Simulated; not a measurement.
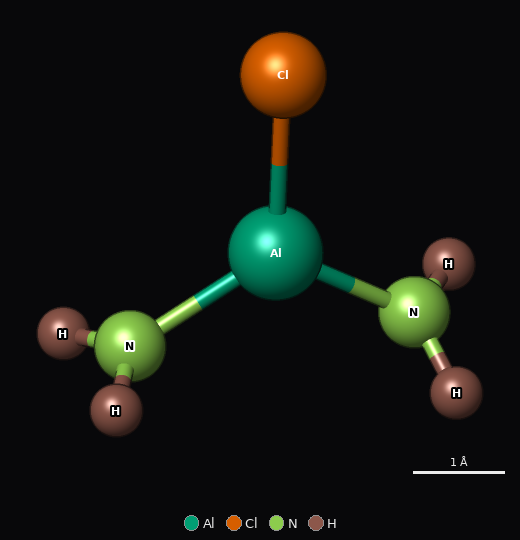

Figure 1. The input geometry (ball-and-stick view, seen at a tilt). Sticks mark near contacts. Bond lengths as drawn: Al–Cl 2.23 Å, Al–N 1.92 Å and H–N 1.06 Å.

AlN2H4Cl: geometry relaxation

AlN2H4Cl, computed with RKS PBE0-D4/6-31G.

It belongs to a series of runs on one base structure; here: start relaxed.

### What the program printed
```
The last accepted step is kept in [file] (removed where the run ends without a failure and the disk answers)
Engine: dft, x86_64-unknown-linux-gnu
Functional definition: PBE0
  parameter a = 0.25
  parameter kappa = 0.804
  parameter beta = 0.06672455060314922
  exchange = (1 - a)*pbe_x(kappa = kappa, mu = beta*pi^2/3) + a*exact_x
  correlation = pbe_c(beta = beta)
711 factors; integrals over basis functions are off by at most 1.7e-4 eV
mean field evaluation 1: about -22143.4754 eV, gradient 7.1e1 eV
mean field evaluation 2: about -22113.3726 eV, gradient 1.2e2 eV
mean field evaluation 4: about -22153.8834 eV, gradient 8.5e0 eV
mean field evaluation 8: about -22154.0635 eV, gradient 9.6e-2 eV
mean field -22154.06353028 eV, -814.1468181743 hartree, gradient 4.5e-5 eV, S^2 0.000000; 0 other end points of the search recorded, 0 dependent functions left out
the calculation of the forces begins
reference -22154.06356427 eV, -814.1468194234 hartree; 24, 24 occupied and 28, 28 virtual orbitals, 711 factors
relax step   1: F+E_penalty+E_count = -22154.18420165 eV  Δ(F+E_penalty+E_count) = +0.000e0 eV  max|allowed force component| = 2.188e0 eV/Å  Δτ_max = 0.0000 Å  (23 SCF iters, accepted)
these checks for a lower state are left out or cut short: starts, cluster_reference, orbital_swaps, neighbouring_geometries, increment
711 factors; integrals over basis functions are off by at most 1.7e-4 eV
mean field evaluation 16: about -22154.7102 eV, gradient 2.9e-1 eV
mean field -22154.70430487 eV, -814.1703662059 hartree, gradient 2.0e-5 eV, S^2 0.000000; 0 other end points of the search recorded, 0 dependent functions left out
[... from here on the field's lines of each further geometry are left out, up to the last ...]
relax step   2: F+E_penalty+E_count = -22154.82898892 eV  Δ(F+E_penalty+E_count) = -6.448e-1 eV  max|allowed force component| = 1.115e0 eV/Å  Δτ_max = 0.1989 Å  (25 SCF iters, accepted)
relax step   3: F+E_penalty+E_count = -22155.06245694 eV  Δ(F+E_penalty+E_count) = -2.335e-1 eV  max|allowed force component| = 8.247e-1 eV/Å  Δτ_max = 0.1946 Å  (27 SCF iters, accepted)
relax step   4: F+E_penalty+E_count = -22155.16511589 eV  Δ(F+E_penalty+E_count) = -1.027e-1 eV  max|allowed force component| = 9.458e-1 eV/Å  Δτ_max = 0.1963 Å  (25 SCF iters, accepted)
relax step   5: F+E_penalty+E_count = -22155.24382714 eV  Δ(F+E_penalty+E_count) = -7.871e-2 eV  max|allowed force component| = 4.062e-1 eV/Å  Δτ_max = 0.2000 Å  (25 SCF iters, accepted)
relax step   6: F+E_penalty+E_count = -22155.31573752 eV  Δ(F+E_penalty+E_count) = -7.191e-2 eV  max|allowed force component| = 3.495e-1 eV/Å  Δτ_max = 0.2000 Å  (26 SCF iters, accepted)
relax step   7: F+E_penalty+E_count = -22155.36896710 eV  Δ(F+E_penalty+E_count) = -5.323e-2 eV  max|allowed force component| = 2.409e-1 eV/Å  Δτ_max = 0.2000 Å  (26 SCF iters, accepted)
relax step   8: F+E_penalty+E_count = -22155.39683501 eV  Δ(F+E_penalty+E_count) = -2.787e-2 eV  max|allowed force component| = 2.683e-1 eV/Å  Δτ_max = 0.2000 Å  (26 SCF iters, accepted)
relax step   9: F+E_penalty+E_count = -22155.42058219 eV  Δ(F+E_penalty+E_count) = -2.375e-2 eV  max|allowed force component| = 1.530e-1 eV/Å  Δτ_max = 0.2000 Å  (26 SCF iters, accepted)
relax step  10: F+E_penalty+E_count = -22155.42829397 eV  Δ(F+E_penalty+E_count) = -7.712e-3 eV  max|allowed force component| = 5.495e-2 eV/Å  Δτ_max = 0.0822 Å  (22 SCF iters, accepted)
relax step  11: F+E_penalty+E_count = -22155.42892765 eV  Δ(F+E_penalty+E_count) = -6.337e-4 eV  max|allowed force component| = 9.596e-3 eV/Å  Δτ_max = 0.0312 Å  (23 SCF iters, accepted)
relax step  12: F+E_penalty+E_count = -22155.42891035 eV  Δ(F+E_penalty+E_count) = +1.730e-5 eV  max|allowed force component| = 7.253e-2 eV/Å  Δτ_max = 0.0254 Å  (23 SCF iters, rejected (line search))
relax step  13: F+E_penalty+E_count = -22155.42902487 eV  Δ(F+E_penalty+E_count) = -9.723e-5 eV  max|allowed force component| = 2.692e-2 eV/Å  Δτ_max = 0.0123 Å  (23 SCF iters, accepted)
the calculation of the forces begins
reference -22155.30032282 eV, -814.1922694617 hartree; 24, 24 occupied and 28, 28 virtual orbitals, 711 factors
relax step  14: F+E_penalty+E_count = -22155.42906821 eV  Δ(F+E_penalty+E_count) = -4.334e-5 eV  max|allowed force component| = 1.545e-2 eV/Å  Δτ_max = 0.0082 Å  (21 SCF iters, accepted)
```

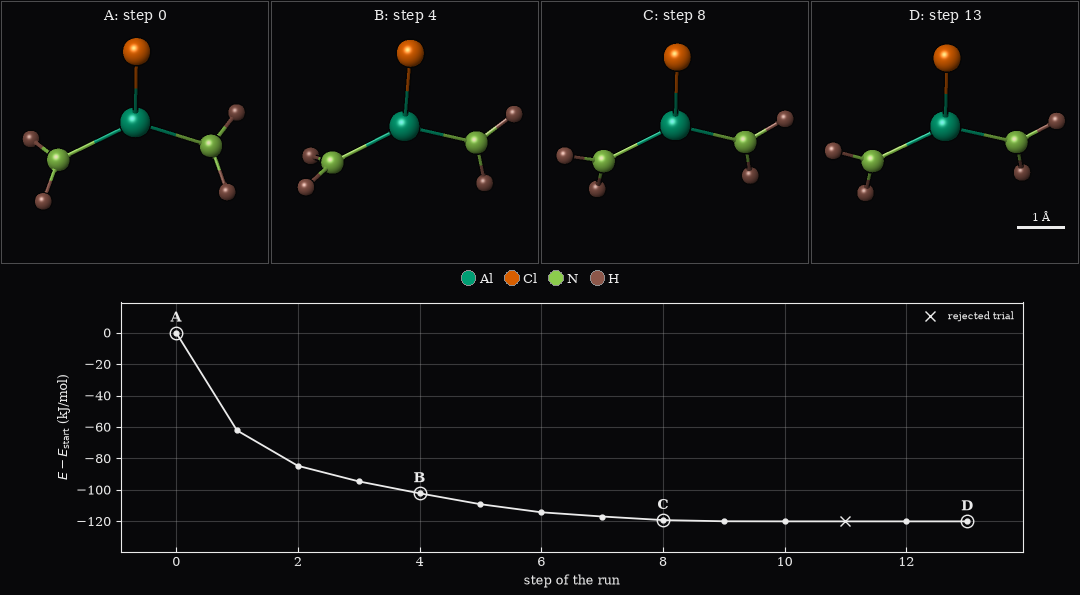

Figure 2. Frames of the relaxation (ball-and-stick view, seen at a tilt) above the curves, on which the letters mark them (the first geometry is step 0 here and step 1 in the log).

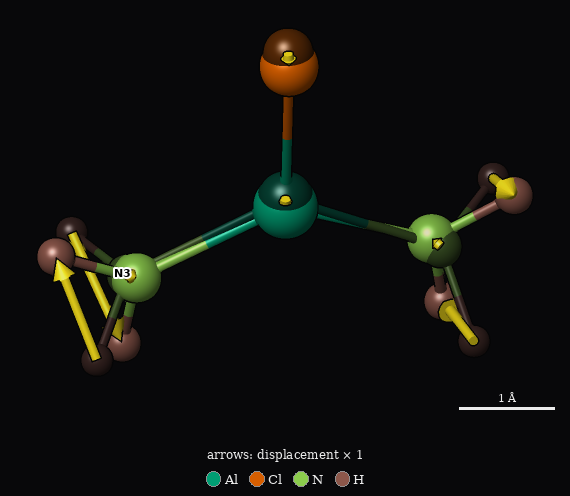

Figure 3. Start (faint) and end (solid) with the displacements as yellow arrows, at true length (ball-and-stick view, seen at a tilt). The two geometries are laid on each other by the best rigid fit. The largest move after the best rigid fit is that of H4, 1.28 Å. Largest moves by element: H 1.28 Å, Cl 0.16 Å, N 0.13 Å, Al 0.12 Å. Distances before and after: Al1–N3 1.920 → 1.778 Å, N3–H4 1.060 → 1.009 Å, Al1–Cl2 2.230 → 2.190 Å. Among the angles that change: H4–N3–H5 120.0° → 112.0°, N3–Al1–N6 120.0° → 125.8°, Al1–N3–H4 120.0° → 124.9°. After 13 geometry steps the energy has fallen by 120.1 kJ/mol. Largest force component: 2.2 eV/Å at the start, 0.015 eV/Å at the end. The line search rejected the trial step at point 11 (counted from 0) and went back. (Atoms are counted from 1 in the order of the input.)

```
711 factors; integrals over basis functions are off by at most 1.6e-4 eV
mean field -22155.30029313 eV, -814.1922683707 hartree, gradient 1.3e-5 eV, S^2 0.000000; 1 other end points of the search recorded, 0 dependent functions left out
the calculation of the forces begins
reference -22155.30032282 eV, -814.1922694617 hartree; 24, 24 occupied and 28, 28 virtual orbitals, 711 factors
Total energy: -22155.42909790 eV, -814.1970018586 hartree
Atom 0 at    -0.002168     0.023845    -0.116525 Å, force    -0.004707     0.001096    -0.000950 eV/Å
Atom 1 at    -0.012875     0.139160     2.070565 Å, force     0.000080    -0.000248     0.001968 eV/Å
Atom 2 at     1.580044     0.100406    -0.923538 Å, force     0.015453    -0.000635     0.001490 eV/Å
Atom 3 at     1.721952     0.053727    -1.921329 Å, force    -0.002708     0.000903    -0.000430 eV/Å
Atom 4 at     2.450606     0.195694    -0.421800 Å, force    -0.005696    -0.000355    -0.002558 eV/Å
Atom 5 at    -1.576774    -0.137101    -0.926451 Å, force    -0.006369    -0.000995     0.002192 eV/Å
Atom 6 at    -2.452079    -0.180249    -0.425927 Å, force     0.002495     0.000703    -0.001753 eV/Å
Atom 7 at    -1.708707    -0.195482    -1.924996 Å, force     0.001451    -0.000469     0.000041 eV/Å
Dipole moment:     0.004184    -0.043086    -0.808033 e Å
```

### Trajectory as extended XYZ (Å, eV, eV/Å), 13 of the 14 frames kept, from step=1 to step=14
```
8
Properties=species:S:1:pos:R:3:forces:R:3 step=1 energy=-22154.18420
Al    0.0000    0.0000    0.0000   -0.0106   0.0108  -2.1877
Cl    0.0000    0.0000    2.2300   -0.0423  -0.0783  -0.4507
N     1.6627    0.0000   -0.9600   -0.7361   0.1616   0.5869
H     2.1293   -0.9179   -1.2118   -0.5910   2.1251   0.2817
H     2.1141    0.9179   -1.2382   -0.4388  -2.1420   0.3917
N    -1.6627    0.0000   -0.9600    0.7653  -0.1088   0.7294
H    -2.3316   -0.8164   -0.8614    0.8887   1.9933  -0.3800
H    -1.9118    0.8164   -1.5886    0.1647  -1.9617   1.0287
8
Properties=species:S:1:pos:R:3:forces:R:3 step=2 energy=-22154.82899
Al    0.0026   -0.0092   -0.0848   -0.0475   0.0034  -1.0072
Cl   -0.0142   -0.0508    2.1242   -0.0465  -0.0892  -0.1405
N     1.6349    0.0252   -0.9474   -0.7513   0.2708   0.3916
H     2.1072   -0.8355   -1.2250   -0.1062   0.5929   0.0113
H     2.1416    0.8899   -1.1550   -0.1018  -0.7415   0.1318
N    -1.6383   -0.0096   -0.9265    0.4425  -0.1651   0.3487
H    -2.3864   -0.6944   -0.7142    0.6227   1.1146  -0.2663
H    -1.8474    0.6844   -1.6614   -0.0120  -0.9859   0.5305
8
Properties=species:S:1:pos:R:3:forces:R:3 step=3 energy=-22155.06246
Al    0.0066   -0.0054   -0.1226    0.0529  -0.0562   0.1368
Cl   -0.0413   -0.1067    2.0771   -0.0475  -0.0713  -0.0108
N     1.5850    0.0537   -0.9539   -0.0687   0.3670   0.0654
H     2.0531   -0.7769   -1.2669    0.1406  -0.2049  -0.2151
H     2.1499    0.8792   -1.0813    0.0844  -0.0266   0.0679
N    -1.5810   -0.0282   -0.9189   -0.8247  -0.2035   0.0190
H    -2.4002   -0.5559   -0.5782    0.6835   0.7696  -0.3148
H    -1.7722    0.5403   -1.7452   -0.0203  -0.5741   0.2516
8
Properties=species:S:1:pos:R:3:forces:R:3 step=4 energy=-22155.16512
Al    0.0110   -0.0122   -0.1176   -0.0146   0.0226   0.0834
Cl   -0.0605   -0.1499    2.0792   -0.0397  -0.0384  -0.0246
N     1.5896    0.0771   -0.9551    0.0805   0.0280  -0.0971
H     2.0313   -0.7412   -1.3565   -0.0590   0.1574  -0.0480
H     2.1871    0.8915   -1.0084   -0.0343  -0.1256   0.0924
N    -1.5893   -0.0186   -0.8978   -0.4206   0.0820  -0.6833
H    -2.4370   -0.4221   -0.4898    0.4576   0.4664  -0.2685
H    -1.7322    0.3755   -1.8440    0.0301  -0.5925   0.9458
8
Properties=species:S:1:pos:R:3:forces:R:3 step=5 energy=-22155.24383
Al    0.0176    0.0091   -0.1035    0.0021  -0.0802  -0.3401
Cl   -0.0987   -0.1062    2.0660    0.0079   0.0111   0.3099
N     1.5858    0.0907   -0.9636    0.2239   0.0287  -0.0358
H     1.9450   -0.6776   -1.5253   -0.1380   0.3516   0.0761
H     2.2656    0.8376   -0.8553   -0.1336  -0.3034   0.0111
N    -1.5708   -0.0558   -0.9016   -0.2606   0.0638  -0.2198
H    -2.4278   -0.3693   -0.4501    0.3025   0.2244  -0.2075
H    -1.7167    0.2715   -1.8565   -0.0042  -0.2960   0.4062
8
Properties=species:S:1:pos:R:3:forces:R:3 step=6 energy=-22155.31574
Al    0.0100    0.0035   -0.1058    0.0341  -0.0123  -0.1496
Cl   -0.0647   -0.0600    2.0817   -0.0152   0.0497   0.0789
N     1.5827    0.1024   -0.9515    0.2409  -0.0404  -0.0727
H     1.8681   -0.5608   -1.6682   -0.0992   0.3495   0.1526
H     2.3306    0.7445   -0.7020   -0.2162  -0.3102  -0.0478
N    -1.5729   -0.0753   -0.9142   -0.1383  -0.0159   0.0214
H    -2.4398   -0.2983   -0.4373    0.1828   0.0619  -0.1229
H    -1.7139    0.1440   -1.8927    0.0112  -0.0824   0.1401
8
Properties=species:S:1:pos:R:3:forces:R:3 step=7 energy=-22155.36897
Al    0.0071    0.0038   -0.1088    0.0178   0.0121   0.0012
Cl   -0.0486    0.0052    2.0846   -0.0003   0.0510  -0.0083
N     1.5825    0.1014   -0.9392    0.1703  -0.0557  -0.0825
H     1.8019   -0.4133   -1.7859   -0.0465   0.2409   0.1516
H     2.3831    0.6113   -0.5816   -0.1645  -0.2062  -0.0602
N    -1.5726   -0.0944   -0.9180   -0.0395  -0.0225   0.0019
H    -2.4417   -0.2742   -0.4351    0.0561  -0.0050  -0.0171
H    -1.7116    0.0601   -1.9060    0.0066  -0.0146   0.0134
8
Properties=species:S:1:pos:R:3:forces:R:3 step=9 energy=-22155.42058
Al   -0.0017    0.0274   -0.0806    0.0098  -0.0118   0.0440
Cl   -0.0174    0.1336    2.1120    0.0022   0.0023  -0.1012
N     1.5564    0.0911   -0.9254    0.1382   0.0133  -0.0846
H     1.6725   -0.0638   -1.9188    0.0044   0.0392   0.1530
H     2.4315    0.2819   -0.4614    0.0421  -0.0240  -0.0399
N    -1.5506   -0.1282   -0.9296   -0.1360  -0.0061  -0.0402
H    -2.4303   -0.2513   -0.4524   -0.0610   0.0020  -0.0321
H    -1.6604   -0.0907   -1.9338    0.0002  -0.0150   0.1009
8
Properties=species:S:1:pos:R:3:forces:R:3 step=10 energy=-22155.42829
Al   -0.0020    0.0243   -0.1103   -0.0065  -0.0015  -0.0409
Cl   -0.0140    0.1401    2.0759    0.0020  -0.0001   0.0068
N     1.5775    0.0974   -0.9240    0.0550   0.0036   0.0226
H     1.7201    0.0032   -1.9185   -0.0177   0.0073   0.0053
H     2.4482    0.2315   -0.4301   -0.0335  -0.0080  -0.0095
N    -1.5741   -0.1345   -0.9263   -0.0386  -0.0014   0.0133
H    -2.4494   -0.2176   -0.4298    0.0259   0.0074  -0.0059
H    -1.7063   -0.1444   -1.9268    0.0134  -0.0074   0.0082
8
Properties=species:S:1:pos:R:3:forces:R:3 step=11 energy=-22155.42893
Al   -0.0022    0.0242   -0.1137    0.0009   0.0001   0.0001
Cl   -0.0132    0.1393    2.0741    0.0001  -0.0005  -0.0096
N     1.5793    0.0991   -0.9232    0.0016  -0.0006  -0.0014
H     1.7192    0.0336   -1.9203   -0.0034   0.0033   0.0000
H     2.4505    0.2102   -0.4262   -0.0025  -0.0019   0.0061
N    -1.5758   -0.1360   -0.9263   -0.0033   0.0005  -0.0001
H    -2.4517   -0.1947   -0.4285    0.0029   0.0025   0.0047
H    -1.7062   -0.1756   -1.9260    0.0036  -0.0033   0.0002
8
Properties=species:S:1:pos:R:3:forces:R:3 step=12 energy=-22155.42891 accepted=F
Al   -0.0024    0.0243   -0.1162    0.0017   0.0014   0.0123
Cl   -0.0127    0.1393    2.0715   -0.0008  -0.0004  -0.0057
N     1.5803    0.1007   -0.9230    0.0677   0.0029  -0.0162
H     1.7195    0.0589   -1.9226    0.0019   0.0034   0.0558
H     2.4533    0.1917   -0.4214   -0.0725  -0.0069  -0.0446
N    -1.5770   -0.1371   -0.9263   -0.0397  -0.0064  -0.0189
H    -2.4539   -0.1771   -0.4264    0.0413   0.0028  -0.0257
H    -1.7071   -0.2008   -1.9257    0.0004   0.0032   0.0428
8
Properties=species:S:1:pos:R:3:forces:R:3 step=13 energy=-22155.42903
Al   -0.0021    0.0240   -0.1156    0.0010  -0.0012   0.0033
Cl   -0.0133    0.1390    2.0718    0.0003   0.0002  -0.0016
N     1.5803    0.0992   -0.9232   -0.0269   0.0017   0.0024
H     1.7203    0.0458   -1.9206    0.0032  -0.0004  -0.0186
H     2.4506    0.2020   -0.4240    0.0202  -0.0001   0.0156
N    -1.5766   -0.1367   -0.9262    0.0121   0.0019   0.0022
H    -2.4520   -0.1855   -0.4271   -0.0079   0.0005   0.0075
H    -1.7072   -0.1878   -1.9251   -0.0021  -0.0025  -0.0109
8
Properties=species:S:1:pos:R:3:forces:R:3 step=14 energy=-22155.42907
Al   -0.0022    0.0238   -0.1165   -0.0047   0.0011  -0.0009
Cl   -0.0129    0.1392    2.0706    0.0001  -0.0002   0.0020
N     1.5800    0.1004   -0.9235    0.0155  -0.0006   0.0015
H     1.7220    0.0537   -1.9213   -0.0027   0.0009  -0.0004
H     2.4506    0.1957   -0.4218   -0.0057  -0.0004  -0.0026
N    -1.5768   -0.1371   -0.9265   -0.0064  -0.0010   0.0022
H    -2.4521   -0.1802   -0.4259    0.0025   0.0007  -0.0018
H    -1.7087   -0.1955   -1.9250    0.0015  -0.0005   0.0000
```

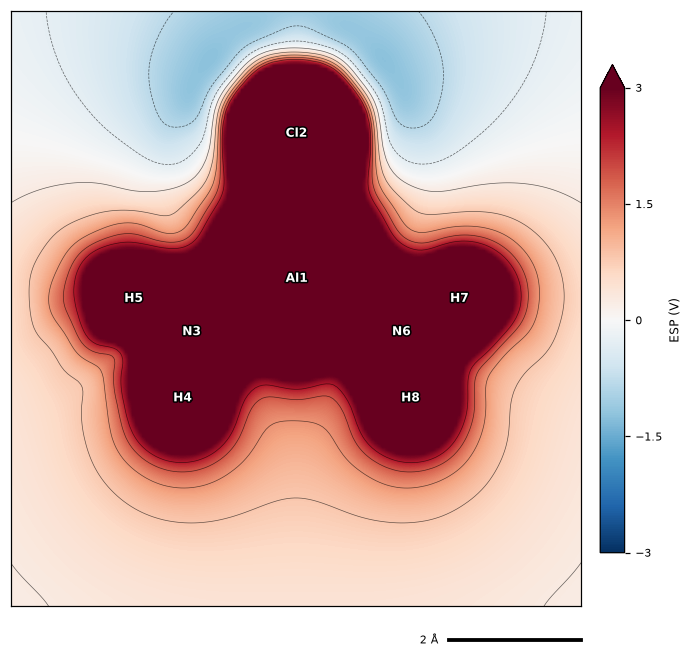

Figure 4. Molecular electrostatic potential on the molecular plane. The section cuts through Al, Cl, N and H sites.

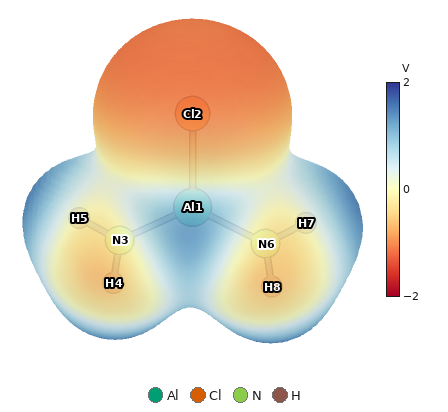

Figure 5. The molecular electrostatic potential painted on the density surface at 0.001 e/bohr³, seen at a tilt; the colour scale runs from red (negative) to blue (positive).

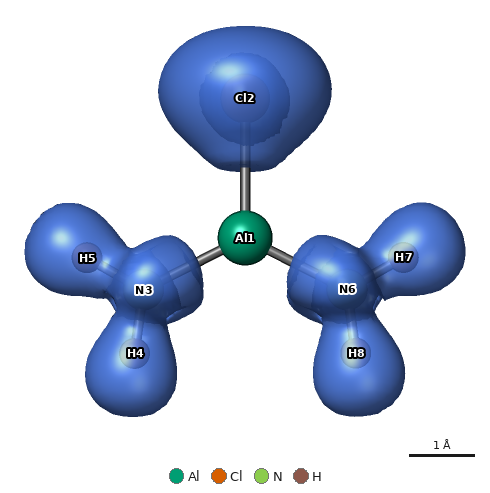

Figure 6. Isosurface of the electron localisation function at 0.75 (blue), seen face on. Core shells and regions of very low density are left out. Values along some short contacts: Al–N (1.78 Å): the ELF peaks at about 0.90 in the valence shell of N, 0.6 Å from its nucleus, and is about 0.45 at the midpoint. Al–Cl (2.19 Å): the ELF peaks at about 0.85 in the valence shell of Cl, 1.0 Å from its nucleus, and is about 0.80 at the midpoint.

The run was set up as follows.

### The input
```yaml
crystal:
  periodic: [false, false, false]
  atoms:
    - { symbol: Al, position_ang: [0.0, 0.0, 0.0] }
    - { symbol: Cl, position_ang: [0.0, 0.0, 2.23] }
    - { symbol: "N", position_ang: [1.6627, 0.0, -0.96] }
    - { symbol: H, position_ang: [2.1293, -0.9179, -1.2118] }
    - { symbol: H, position_ang: [2.1141, 0.9179, -1.2382] }
    - { symbol: "N", position_ang: [-1.6627, 0.0, -0.96] }
    - { symbol: H, position_ang: [-2.3316, -0.8164, -0.8614] }
    - { symbol: H, position_ang: [-1.9118, 0.8164, -1.5886] }
basis:
  gaussian: { orbitals: "6-31G" }
hamiltonian:
  xc: pbe0
  dispersion: d4
relax:
  f_tol: 0.02
  max_steps: 40
output:
  orbitals: {}
```

Command:
```bash
dft run input.yaml --threads 1 --pin off --max-ram 2048MiB --backend cpu --events-out ev --progress --plain --runs-dir out
```

### Results in brief

| quantity | value |
| --- | --- |
| outcome | converged |
| total energy | −22155.4291 eV |
| mean-field energy | −22155.3003 eV |
| largest force (length of the vector) at the end | 0.016 eV/Å |
| hardware | 1 thread of AMD EPYC (Zen 3), 24 GiB of memory available, shared host |
| wall time | 38 s |
| peak memory | 0.15 GiB |
